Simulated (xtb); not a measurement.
**C$_{3}$H$_{10}$Sn: geometry relaxation (part 4 of 4)**

Continued. System: C$_{3}$H$_{10}$Sn, SMILES C[CH2][SnH2][CH3]. Method: GFN1-xTB (xtb 6.7.1). The geometry comes from this level: GFN2-xTB.

Geometry of the input (Å):
```
C  -0.7276  2.2414  -0.0136
C  -0.9326  0.7410  0.0423
Sn 0.9171  -0.4159  -0.0480
C  0.5633  -2.5540  0.0315
H  -1.6896  2.7487  0.0331
H  -0.1209  2.5843  0.8201
H  -0.2324  2.5342  -0.9347
H  -1.4487  0.4716  0.9627
H  -1.5653  0.4228  -0.7850
H  1.7785  -0.0326  -1.4400
H  1.9540  0.0357  1.1961
H  1.4993  -3.0950  -0.0259
H  0.0682  -2.8201  0.9580
H  -0.0633  -2.8620  -0.7967
```

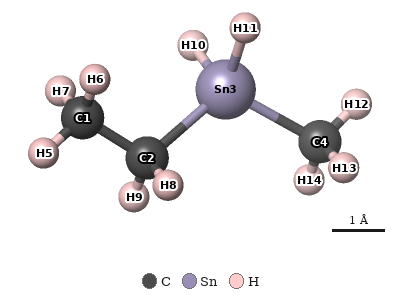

*The geometry at step 7 of the log (ball-and-stick view, seen at a tilt; atoms are numbered from 1 in the order of the input).*

## The program's output, continued
```
     #   Z          #   Z                                           value/Å
     1   6 C        2   6 C                                       1.5219638
     2   6 C        3  50 Sn                                      2.1667266 (max)
     3  50 Sn       4   6 C                                       2.1655112
     1   6 C        5   1 H                                       1.0929321
     1   6 C        6   1 H                                       1.0899621
     1   6 C        7   1 H                                       1.0899626
     2   6 C        8   1 H                                       1.0882542
     2   6 C        9   1 H                                       1.0882553
     3  50 Sn      10   1 H                                       1.6870082
     3  50 Sn      11   1 H                                       1.6870149
     4   6 C       12   1 H                                       1.0844458
     4   6 C       13   1 H                                       1.0841207 (min)
     4   6 C       14   1 H                                       1.0841254

 * 4 distinct bonds (by element types)

   Z      Z             #   av. dist./Å        max./Å        min./Å
   1 H    6 C           8     1.0877573     1.0929321     1.0841207
   6 C    6 C           1     1.5219638     1.5219638     1.5219638
   1 H   50 Sn          2     1.6870116     1.6870149     1.6870082
   6 C   50 Sn          2     2.1661189     2.1667266     2.1655112

           -------------------------------------------------
          |               Frequency Printout                |
           -------------------------------------------------
 projected vibrational frequencies (cm⁻¹)
eigval :       -0.00    -0.00     0.00     0.00     0.00     0.00
eigval :       35.06    76.44    90.80   188.85   213.27   308.16
eigval :      482.72   492.00   519.04   569.15   680.61   730.45
eigval :      744.90   750.27   947.20   985.77  1069.94  1227.85
eigval :     1227.97  1273.26  1399.78  1447.35  1450.29  1452.98
eigval :     1482.73  1485.99  1784.54  1896.76  3021.69  3047.67
eigval :     3062.88  3067.37  3069.01  3081.49  3115.23  3117.91
 reduced masses (amu)
   1: 53.11   2: 56.62   3: 75.66   4: 67.17   5: 49.09   6: 10.76   7: 12.34   8:  2.10
   9: 26.36  10:  1.59  11: 18.54  12:  6.69  13: 17.28  14:  1.02  15: 25.64  16:  3.04
  17:  3.76  18:  3.76  19:  1.89  20:  3.43  21:  1.97  22:  2.90  23:  9.12  24:  3.59
  25:  4.54  26:  2.93  27:  3.24  28:  1.98  29:  1.63  30:  1.63  31:  1.49  32:  1.55
  33:  1.81  34:  2.13  35:  1.38  36:  1.54  37:  1.87  38:  1.99  39:  1.27  40:  2.02
  41:  2.01  42:  2.01
 IR intensities (km·mol⁻¹)
   1:  0.28   2:  0.01   3:  0.05   4:  0.04   5:  0.04   6:  0.39   7:  0.00   8:  0.00
   9:  0.77  10:  0.20  11:  5.58  12: 39.02  13: 39.39  14:  0.01  15:219.41  16:141.51
  17:119.79  18:354.70  19:106.32  20:121.57  21: 13.96  22: 20.63  23: 12.69  24:  8.35
Molecule has the following symmetry elements: (sigma)
It seems to be the Cs point group
  25: 17.89  26:  7.14  27:  5.77  28:  2.49  29:  2.96  30:  2.84  31:  8.27  32:  6.78
  33:585.40  34:831.05  35: 29.30  36: 13.50  37: 26.20  38:  3.46  39: 16.01  40: 37.68
  41: 12.60  42: 12.68
 Raman intensities (Ä⁴*amu⁻¹)
   1:  0.00   2:  0.00   3:  0.00   4:  0.00   5:  0.00   6:  0.00   7:  0.00   8:  0.00
   9:  0.00  10:  0.00  11:  0.00  12:  0.00  13:  0.00  14:  0.00  15:  0.00  16:  0.00
  17:  0.00  18:  0.00  19:  0.00  20:  0.00  21:  0.00  22:  0.00  23:  0.00  24:  0.00
  25:  0.00  26:  0.00  27:  0.00  28:  0.00  29:  0.00  30:  0.00  31:  0.00  32:  0.00
  33:  0.00  34:  0.00  35:  0.00  36:  0.00  37:  0.00  38:  0.00  39:  0.00  40:  0.00
  41:  0.00  42:  0.00
 output can be read by thermo (or use thermo option).
 writing <g98.out> molden fake output.
 recommended (thermochemical) frequency scaling factor: 1.0
           -------------------------------------------------
          |             Thermodynamic Functions             |
           -------------------------------------------------

cs  symmetry found (for desy threshold:  0.10E+00) used in thermo

          ...................................................
          :                      SETUP                      :
          :.................................................:
          :  # frequencies                          36      :
          :  # imaginary freq.                       0      :
          :  linear?                             false      :
          :  only rotor calc.                    false      :
          :  symmetry                               cs      :
          :  rotational number                       1      :
          :  scaling factor                  1.0000000      :
          :  rotor cutoff                   50.0000000 cm⁻¹ :
          :  imag. cutoff                  -20.0000000 cm⁻¹ :
          :.................................................:

    mode    ω/cm⁻¹     T·S(HO)/kcal·mol⁻¹    T·S(FR)/kcal·mol⁻¹   T·S(vib)
   ------------------------------------------------------------------------
       1     35.06    -1.64580 ( 19.48%)    -1.16092 ( 80.52%)    -1.25536
       2     76.44    -1.18669 ( 84.53%)    -0.93045 ( 15.47%)    -1.14705
       3     90.80    -1.08609 ( 91.58%)    -0.87952 (  8.42%)    -1.06870
       4    188.85    -0.66758 ( 99.51%)    -0.66272 (  0.49%)    -0.66755
       5    213.27    -0.60092 ( 99.70%)    -0.62672 (  0.30%)    -0.60100
   ------------------------------------------------------------------------

   temp. (K)  partition function   enthalpy   heat capacity  entropy
                                   cal/mol     cal/K/mol   cal/K/mol   J/K/mol
 298.15  VIB   329.                 3381.374     20.438     21.362
         ROT  0.141E+06              888.752      2.981     26.543
         INT  0.465E+08             4270.127     23.418     47.905
         TR   0.205E+28             1481.254      4.968     41.189
         TOT                        5751.3806    28.3865    89.0941   372.7695

       T/K    H(0)-H(T)+PV         H(T)/Eh          T*S/Eh         G(T)/Eh
   ------------------------------------------------------------------------
    298.15    0.916541E-02    0.122157E+00    0.423315E-01    0.798252E-01
   ------------------------------------------------------------------------

         :::::::::::::::::::::::::::::::::::::::::::::::::::::
         ::                  THERMODYNAMIC                  ::
         :::::::::::::::::::::::::::::::::::::::::::::::::::::
         :: total free energy         -14.119209107131 Eh   ::
         ::.................................................::
         :: total energy              -14.199034301257 Eh   ::
         :: zero point energy           0.112991247534 Eh   ::
         :: G(RRHO) w/o ZPVE           -0.033166053407 Eh   ::
         :: G(RRHO) contrib.            0.079825194126 Eh   ::
         :::::::::::::::::::::::::::::::::::::::::::::::::::::

optimized geometry written to: xtbopt.xyz

           -------------------------------------------------
          | TOTAL ENERGY              -14.199034301257 Eh   |
          | TOTAL ENTHALPY            -14.076877645312 Eh   |
          | TOTAL FREE ENERGY         -14.119209107131 Eh   |
          | GRADIENT NORM               0.000036236597 Eh/α |
          | HOMO-LUMO GAP               5.912471584363 eV   |
           -------------------------------------------------

------------------------------------------------------------------------
------------------------------------------------------------------------
 total:
 *  cpu-time:     0 d,  0 h,  0 min,  1.529 sec
 * ratio c/w:     1.000 speedup
 SCF:
 *  cpu-time:     0 d,  0 h,  0 min,  0.025 sec
 * ratio c/w:     0.998 speedup
 ANC optimizer:
 *  cpu-time:     0 d,  0 h,  0 min,  0.253 sec
 * ratio c/w:     1.000 speedup
 analytical hessian:
 *  cpu-time:     0 d,  0 h,  0 min,  1.239 sec
 * ratio c/w:     1.000 speedup
```

## File vibspectrum
```
$vibrational spectrum
#  mode     symmetry     wave number   IR intensity    selection rules
#                         cm**(-1)      (km*mol⁻¹)        IR
     1                      -0.00         0.00000          -
     2                      -0.00         0.00000          -
     3                       0.00         0.00000          -
     4                       0.00         0.00000          -
     5                       0.00         0.00000          -
     6                       0.00         0.00000          -
     7        a             35.06         0.00003         NO
     8        a             76.44         0.00055         NO
     9        a             90.80         0.77343         YES
    10        a            188.85         0.20303         YES
    11        a            213.27         5.57911         YES
    12        a            308.16        39.01795         YES
    13        a            482.72        39.38597         YES
    14        a            492.00         0.00733         NO
    15        a            519.04       219.41138         YES
    16        a            569.15       141.51363         YES
    17        a            680.61       119.79155         YES
    18        a            730.45       354.70019         YES
    19        a            744.90       106.32489         YES
    20        a            750.27       121.57164         YES
    21        a            947.20        13.95902         YES
    22        a            985.77        20.63199         YES
    23        a           1069.94        12.69107         YES
    24        a           1227.85         8.34983         YES
    25        a           1227.97        17.88938         YES
    26        a           1273.26         7.14114         YES
    27        a           1399.78         5.76539         YES
    28        a           1447.35         2.49358         YES
    29        a           1450.29         2.95540         YES
    30        a           1452.98         2.83649         YES
    31        a           1482.73         8.27160         YES
    32        a           1485.99         6.77847         YES
    33        a           1784.54       585.39711         YES
    34        a           1896.76       831.04645         YES
    35        a           3021.69        29.29835         YES
    36        a           3047.67        13.50070         YES
    37        a           3062.88        26.20466         YES
    38        a           3067.37         3.45750         YES
    39        a           3069.01        16.00906         YES
    40        a           3081.49        37.67692         YES
    41        a           3115.23        12.60453         YES
    42        a           3117.91        12.67861         YES
$end
```

## File xtbopt.xyz
```
14
 energy: -14.199034301257 gnorm: 0.000036239964 xtb: 6.7.1
C           -0.68247835604028        2.22906061821758       -0.01560419279489
C           -0.97350006324160        0.73640496155057        0.04488458067882
Sn           0.86038196121683       -0.41403597459721       -0.04492410549471
C            0.57725673248841       -2.55963282849224        0.03052223078941
H           -1.61526053255642        2.79675878666568        0.03061890538663
H           -0.05259112352422        2.53512584822362        0.81961039997273
H           -0.16948831819465        2.48650929239605       -0.94219987435920
H           -1.50494687829827        0.50090777731907        0.96488584985856
H           -1.62071056179216        0.45267567497181       -0.78271178104381
H            1.70467806918466       -0.01544321471431       -1.45001625516064
H            1.87970506248251        0.05521870681891        1.21475813139846
H            1.53925390214759       -3.05717147017474       -0.02460705820580
H            0.09085639485798       -2.85048424466176        0.95471791957199
H           -0.03315628867817       -2.89588393352311       -0.79993475061495
```

## Standard error
```
normal termination of xtb
```

## Trajectory as extended XYZ (Å, eV, eV/Å), 14 frames, from step=0 to step=13
```
14
Properties=species:S:1:pos:R:3 step=0 energy=-386.36545
C    -0.7276    2.2414   -0.0136
C    -0.9326    0.7410    0.0423
Sn    0.9171   -0.4159   -0.0480
C     0.5633   -2.5540    0.0315
H    -1.6896    2.7487    0.0331
H    -0.1209    2.5843    0.8201
H    -0.2324    2.5342   -0.9347
H    -1.4487    0.4716    0.9627
H    -1.5653    0.4228   -0.7850
H     1.7785   -0.0326   -1.4400
H     1.9540    0.0357    1.1961
H     1.4993   -3.0950   -0.0259
H     0.0682   -2.8201    0.9580
H    -0.0633   -2.8620   -0.7967
14
Properties=species:S:1:pos:R:3 step=1 energy=-386.37017
C    -0.7131    2.2275   -0.0139
C    -0.9396    0.7256    0.0438
Sn    0.9136   -0.3934   -0.0488
C     0.5608   -2.5341    0.0306
H    -1.6732    2.7469    0.0322
H    -0.1026    2.5658    0.8228
H    -0.2145    2.5152   -0.9388
H    -1.4623    0.4683    0.9636
H    -1.5775    0.4188   -0.7834
H     1.7607   -0.0421   -1.4684
H     1.9383    0.0295    1.2269
H     1.5045   -3.0648   -0.0269
H     0.0684   -2.8096    0.9565
H    -0.0633   -2.8537   -0.7963
14
Properties=species:S:1:pos:R:3 step=2 energy=-386.37287
C    -0.7067    2.2270   -0.0143
C    -0.9414    0.7241    0.0437
Sn    0.8980   -0.4083   -0.0472
C     0.5617   -2.5413    0.0309
H    -1.6642    2.7547    0.0318
H    -0.0921    2.5592    0.8234
H    -0.2046    2.5088   -0.9407
H    -1.4656    0.4704    0.9633
H    -1.5813    0.4212   -0.7831
H     1.7528   -0.0220   -1.4535
H     1.9287    0.0485    1.2123
H     1.5083   -3.0682   -0.0268
H     0.0690   -2.8151    0.9572
H    -0.0625   -2.8590   -0.7970
14
Properties=species:S:1:pos:R:3 step=3 energy=-386.37386
C    -0.7037    2.2271   -0.0145
C    -0.9472    0.7253    0.0438
Sn    0.8988   -0.4082   -0.0473
C     0.5655   -2.5448    0.0310
H    -1.6567    2.7619    0.0314
H    -0.0860    2.5537    0.8226
H    -0.1989    2.5037   -0.9406
H    -1.4728    0.4749    0.9635
H    -1.5891    0.4261   -0.7829
H     1.7453   -0.0173   -1.4521
H     1.9213    0.0526    1.2116
H     1.5103   -3.0739   -0.0266
H     0.0720   -2.8190    0.9567
H    -0.0589   -2.8621   -0.7967
14
Properties=species:S:1:pos:R:3 step=4 energy=-386.37451
C    -0.6964    2.2262   -0.0148
C    -0.9584    0.7273    0.0446
Sn    0.8856   -0.4047   -0.0466
C     0.5704   -2.5473    0.0305
H    -1.6411    2.7743    0.0305
H    -0.0736    2.5437    0.8215
H    -0.1873    2.4939   -0.9407
H    -1.4850    0.4810    0.9647
H    -1.6009    0.4321   -0.7829
H     1.7336   -0.0160   -1.4500
H     1.9089    0.0548    1.2111
H     1.5177   -3.0717   -0.0268
H     0.0783   -2.8248    0.9560
H    -0.0520   -2.8688   -0.7971
14
Properties=species:S:1:pos:R:3 step=5 energy=-386.37495
C    -0.6877    2.2241   -0.0153
C    -0.9652    0.7282    0.0449
Sn    0.8770   -0.4080   -0.0461
C     0.5703   -2.5501    0.0307
H    -1.6248    2.7839    0.0299
H    -0.0608    2.5340    0.8203
H    -0.1755    2.4845   -0.9410
H    -1.4940    0.4869    0.9650
H    -1.6097    0.4381   -0.7827
H     1.7166   -0.0096   -1.4544
H     1.8922    0.0616    1.2173
H     1.5261   -3.0591   -0.0270
H     0.0824   -2.8351    0.9562
H    -0.0469   -2.8795   -0.7979
14
Properties=species:S:1:pos:R:3 step=6 energy=-386.37523
C    -0.6864    2.2256   -0.0154
C    -0.9683    0.7313    0.0446
Sn    0.8700   -0.4116   -0.0454
C     0.5738   -2.5537    0.0308
H    -1.6221    2.7880    0.0301
H    -0.0588    2.5344    0.8202
H    -0.1741    2.4853   -0.9415
H    -1.4984    0.4924    0.9646
H    -1.6146    0.4440   -0.7825
H     1.7144   -0.0114   -1.4509
H     1.8901    0.0583    1.2143
H     1.5304   -3.0611   -0.0267
H     0.0862   -2.8388    0.9561
H    -0.0425   -2.8826   -0.7983
14
Properties=species:S:1:pos:R:3 step=7 energy=-386.37532
C    -0.6861    2.2277   -0.0154
C    -0.9688    0.7339    0.0450
Sn    0.8671   -0.4120   -0.0455
C     0.5745   -2.5563    0.0304
H    -1.6220    2.7901    0.0302
H    -0.0586    2.5373    0.8203
H    -0.1740    2.4879   -0.9418
H    -1.4991    0.4951    0.9649
H    -1.6143    0.4463   -0.7825
H     1.7129   -0.0140   -1.4494
H     1.8875    0.0568    1.2131
H     1.5330   -3.0603   -0.0266
H     0.0881   -2.8435    0.9557
H    -0.0401   -2.8889   -0.7985
14
Properties=species:S:1:pos:R:3 step=8 energy=-386.37536
C    -0.6853    2.2285   -0.0156
C    -0.9702    0.7347    0.0445
Sn    0.8657   -0.4124   -0.0448
C     0.5758   -2.5571    0.0307
H    -1.6207    2.7921    0.0305
H    -0.0570    2.5373    0.8200
H    -0.1732    2.4885   -0.9420
H    -1.5004    0.4967    0.9646
H    -1.6168    0.4486   -0.7829
H     1.7098   -0.0157   -1.4503
H     1.8858    0.0544    1.2147
H     1.5351   -3.0595   -0.0263
H     0.0894   -2.8458    0.9556
H    -0.0379   -2.8902   -0.7987
14
Properties=species:S:1:pos:R:3 step=9 energy=-386.37538
C    -0.6843    2.2287   -0.0155
C    -0.9715    0.7351    0.0452
Sn    0.8640   -0.4132   -0.0459
C     0.5763   -2.5579    0.0307
H    -1.6189    2.7937    0.0304
H    -0.0556    2.5367    0.8199
H    -0.1718    2.4876   -0.9419
H    -1.5028    0.4987    0.9651
H    -1.6179    0.4499   -0.7825
H     1.7091   -0.0159   -1.4509
H     1.8829    0.0546    1.2149
H     1.5366   -3.0584   -0.0259
H     0.0902   -2.8475    0.9555
H    -0.0364   -2.8921   -0.7990
14
Properties=species:S:1:pos:R:3 step=10 energy=-386.37539
C    -0.6834    2.2288   -0.0156
C    -0.9722    0.7356    0.0449
Sn    0.8623   -0.4139   -0.0445
C     0.5764   -2.5588    0.0302
H    -1.6171    2.7950    0.0305
H    -0.0541    2.5357    0.8197
H    -0.1706    2.4869   -0.9421
H    -1.5035    0.4997    0.9649
H    -1.6191    0.4513   -0.7827
H     1.7065   -0.0156   -1.4501
H     1.8819    0.0562    1.2149
H     1.5378   -3.0575   -0.0257
H     0.0906   -2.8486    0.9550
H    -0.0353   -2.8948   -0.7996
14
Properties=species:S:1:pos:R:3 step=11 energy=-386.37540
C    -0.6830    2.2291   -0.0156
C    -0.9725    0.7361    0.0446
Sn    0.8613   -0.4140   -0.0449
C     0.5768   -2.5593    0.0309
H    -1.6163    2.7957    0.0307
H    -0.0534    2.5354    0.8196
H    -0.1703    2.4869   -0.9422
H    -1.5033    0.4998    0.9647
H    -1.6196    0.4518   -0.7829
H     1.7051   -0.0145   -1.4501
H     1.8805    0.0552    1.2148
H     1.5384   -3.0574   -0.0251
H     0.0906   -2.8503    0.9552
H    -0.0343   -2.8946   -0.7995
14
Properties=species:S:1:pos:R:3 step=12 energy=-386.37541
C    -0.6827    2.2290   -0.0156
C    -0.9731    0.7362    0.0449
Sn    0.8609   -0.4139   -0.0450
C     0.5771   -2.5593    0.0306
H    -1.6158    2.7962    0.0306
H    -0.0530    2.5354    0.8197
H    -0.1699    2.4867   -0.9422
H    -1.5044    0.5004    0.9649
H    -1.6202    0.4522   -0.7827
H     1.7051   -0.0155   -1.4500
H     1.8801    0.0550    1.2148
H     1.5389   -3.0573   -0.0249
H     0.0909   -2.8500    0.9549
H    -0.0337   -2.8952   -0.7997
14
Properties=species:S:1:pos:R:3 step=13 energy=-386.37541
C    -0.6825    2.2291   -0.0156
C    -0.9735    0.7364    0.0449
Sn    0.8604   -0.4140   -0.0449
C     0.5773   -2.5596    0.0305
H    -1.6153    2.7967    0.0306
H    -0.0526    2.5351    0.8196
H    -0.1695    2.4865   -0.9422
H    -1.5050    0.5009    0.9649
H    -1.6207    0.4527   -0.7827
H     1.7047   -0.0154   -1.4500
H     1.8797    0.0552    1.2148
H     1.5393   -3.0572   -0.0246
H     0.0909   -2.8505    0.9547
H    -0.0331   -2.8959   -0.7999
```

## Key numbers

- outcome: converged
- electrons treated: 26
- total energy: −14.199034 hartree
- dispersion energy: −0.004293 hartree
- basis functions: 42
- HOMO: −11.57 eV
- LUMO: −5.66 eV
- zero-point energy: 0.112991 hartree
- dipole moment: 0.90 D
- wavenumbers, lowest and highest: 35 and 3118 cm⁻¹
- hardware: 1 thread of Intel Xeon @ 2.50GHz (Skylake/Cascade Lake), 16 GiB of memory available, shared host
- wall time: 1.6 s
- peak memory: 0.069 GiB
